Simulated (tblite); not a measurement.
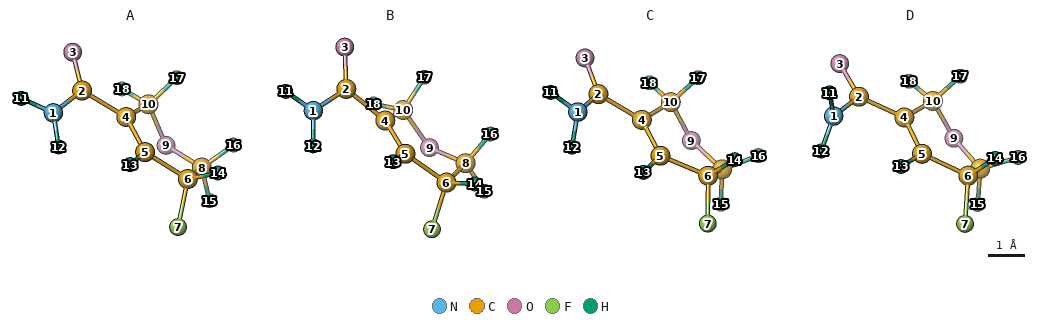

4 geometries from one relaxation of C$_{6}$H$_{8}$FNO$_{2}$, in shuffled order. The picture is a ball-and-stick view, seen from a free direction.

These are results of GFN2-xTB geometry optimisation, gas phase (tblite), not measurements. 

### Put them in the order of the run, from the start to the converged end.

D, C, A, B. They are steps 0, 14, 63, 135, at +1.415 eV, +0.254 eV, +0.051 eV relative to the last. The largest move after the best rigid fit is that of O3, 1.04 Å. Largest moves by element: O 1.04 Å, H 0.90 Å, F 0.63 Å, C 0.40 Å, N 0.20 Å. Some distances before and after: N1–C2 1.460 → 1.352 Å, C6–C8 1.476 → 1.532 Å, O9–C10 1.354 → 1.405 Å, C8–O9 1.355 → 1.403 Å. Bond angles that change, for instance: C2–C4–C10 122.8° → 115.4°, C8–O9–C10 119.0° → 112.4°, C6–C8–O9 119.0° → 112.7°. Groups turn about N1–C2 by about 65°, C6–C8 by about 50°, C2–C4 by about 40°. The energy falls by 1.415 eV in 135 geometry steps.

Timing: the GFN2-xTB geometry optimisation behind this (18 atoms in its input) needed 0.85 s (wall time) on one thread of Arm Neoverse V2, with a peak memory of 0.18 GiB. The host was shared, so the time is rough.
